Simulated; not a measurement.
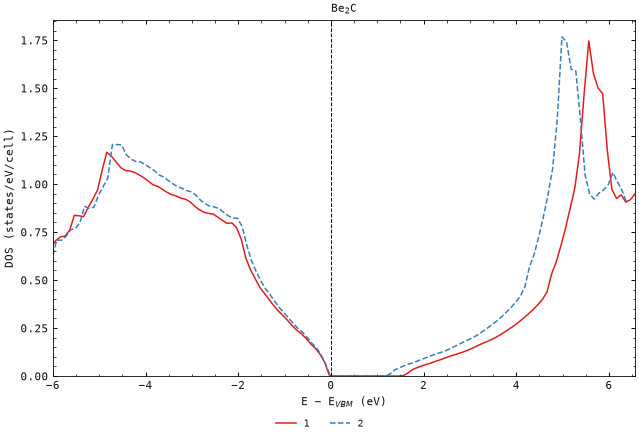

Total densities of states of Be$_{2}$C, space group Fm-3m (No. 225), 3 atoms in the cell, by two methods on the same cell. Each is counted from its own valence-band top.

Question: Which curve is which? The methods: PBE, r2SCAN.

Answer: 1 is r2SCAN; 2 is PBE. r2SCAN gives a gap of 1.53 eV and PBE gives a gap of 1.17 eV.

Settings. r2SCAN: DFT r2SCAN, scalar-relativistic, plane waves, PAW, no spin polarisation, 12×12×12 k mesh, 500 eV cutoff. PBE: DFT PBE, scalar-relativistic, plane waves, PAW, no spin polarisation, 12×12×12 k mesh, 420 eV cutoff, Gaussian smearing of 0.02 eV.

Of two timed runs behind this (inputs of 3 atoms), the shorter took 50 s of wall time and the longer 54 s, on one thread of Intel Xeon at 2.5 GHz (Skylake/Cascade Lake). The hosts were shared, and the program was a development build.
